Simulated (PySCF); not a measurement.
# C₄H₁₁BOSi: what the fields show

Input file:

```
{"job": {"kind": "nmr", "xc": "PBE0", "basis": "pcSseg-1"}, "charge": 0, "multiplicity": 1}
Si     3.015270     0.124281     0.104056
O      1.527631     0.663685     0.416029
C      0.294205    -0.013087     0.449158
B     -0.900466     0.697629     1.217773
C     -2.189784     0.399319     0.374584
C     -1.751974    -0.606254    -0.705824
C     -0.273807    -0.307368    -0.952829
H      3.161782    -0.390328    -1.263395
H      3.385918    -0.964678     1.017224
H      3.766724     1.347846     0.329486
H      0.441252    -0.988998     0.948855
H     -0.815410     1.329710     2.191574
H     -3.073346     0.061389     0.916649
H     -2.482404     1.337672    -0.108399
H     -2.344971    -0.530375    -1.617337
H     -1.855216    -1.621705    -0.318043
H     -0.163274     0.592023    -1.561295
H      0.249109    -1.124443    -1.449921
```

Launched as:

```sh
OMP_NUM_THREADS=1 python probes_run.py task.json out
```

Geometry: GFN2-xTB.

All numbers below come from PySCF 2.14.0, PBE0/pcSseg-1, SCF density, gas phase, non-relativistic.

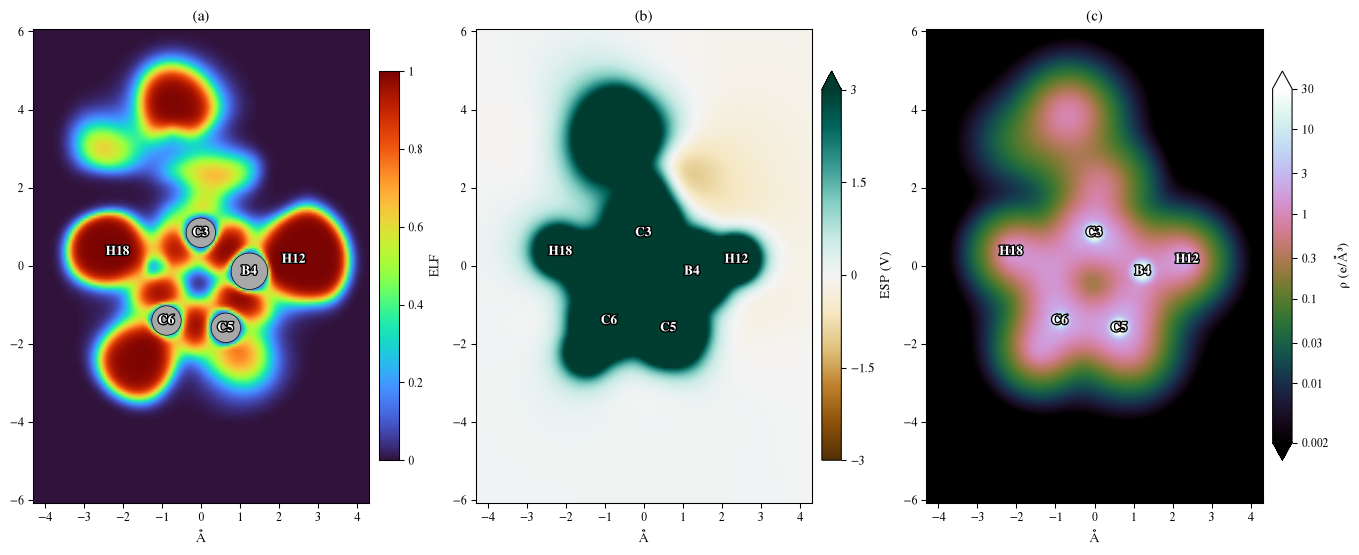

Figure 1. (a) electron localisation function; (b) electrostatic potential; (c) electron density on the plane of atoms C5, B4 and H12. Grey discs cover the atomic cores in the ELF map.

> What do the fields say about this system?

- The section cuts through C, B and H sites.
- C–C (1.54 Å): ρ is about 1.6 e/Å³ halfway; the ELF peaks at about 0.95 between the atoms (localised, covalent bonding).
- C–B (1.57 Å): ρ at the midpoint is about 1.4 e/Å³; the ELF peaks at about 0.95 between the atoms (a covalent bond).
- B–H (1.16 Å): the density is about 1.3 e/Å³ at the midpoint; the ELF climbs to about 1 towards the hydrogen, as it does in any bond to H; an ordinary covalent bond to hydrogen.
- In this plane, outside the dense part of the molecule, the potential is most negative (−1.0 V) near O2, which lies off the plane.

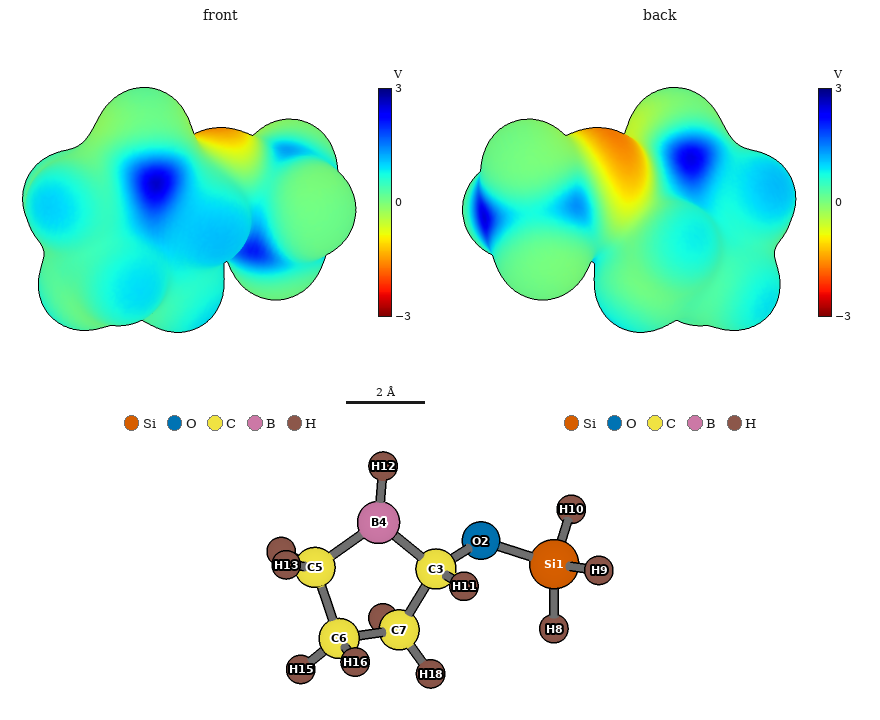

Figure 2. The electrostatic potential painted on the density surface at 0.004 e/bohr³, seen from the front and from behind; red is negative and blue positive. The bare structure is drawn below in the same view.

> Describe the electrostatic potential map.

The most negative region (about −1.6 V, or −37 kcal/mol for a unit charge) lies over O2, the most positive (about +2.4 V, or +55 kcal/mol for a unit charge) over Si1 and B4. O2 is a likely acceptor of a hydrogen bond.

The PBE0/pcSseg-1 NMR shielding run behind this (18 atoms in its input) took 32 s on one thread of Arm Neoverse V1, with a peak memory of 0.82 GiB. The host was shared with other jobs, which can slow a run.
